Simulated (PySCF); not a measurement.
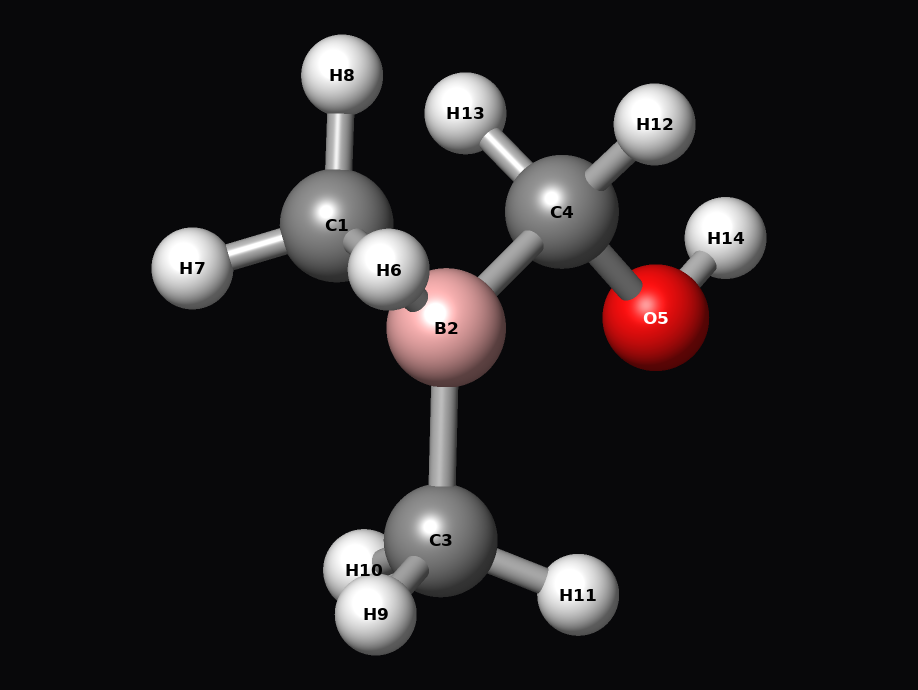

Every bond is drawn as one stick. The computed structure is the end point of a PBE0-D3(BJ)/def2-SVP optimisation. No frequency run is at hand to confirm it as a minimum. Level of theory: PBE0/STO-3G (PySCF 2.14.0).

List the Mayer bond orders of C1–B2, C1–H6, C1–H7, C1–H8, B2–C3, B2–C4, C3–H9, C3–H10, C3–H11, C4–O5, C4–H12, C4–H13, O5–H14.

| bond | Mayer order | length (Å) |
| --- | --- | --- |
| C1–B2 | 1.02 | 1.573 |
| C1–H6 | 0.96 | 1.105 |
| C1–H7 | 0.96 | 1.104 |
| C1–H8 | 0.98 | 1.101 |
| B2–C3 | 1.03 | 1.565 |
| B2–C4 | 0.99 | 1.574 |
| C3–H9 | 0.98 | 1.099 |
| C3–H10 | 0.95 | 1.107 |
| C3–H11 | 0.96 | 1.102 |
| C4–O5 | 1.01 | 1.405 |
| C4–H12 | 0.93 | 1.114 |
| C4–H13 | 0.93 | 1.115 |
| O5–H14 | 0.94 | 0.961 |

Time and hardware: the PBE0/STO-3G NMR shielding run behind this (14 atoms in its input) took 2.7 s (wall time) on one thread of Arm Neoverse V1, with a peak memory of 0.41 GiB. The host was shared with other jobs.
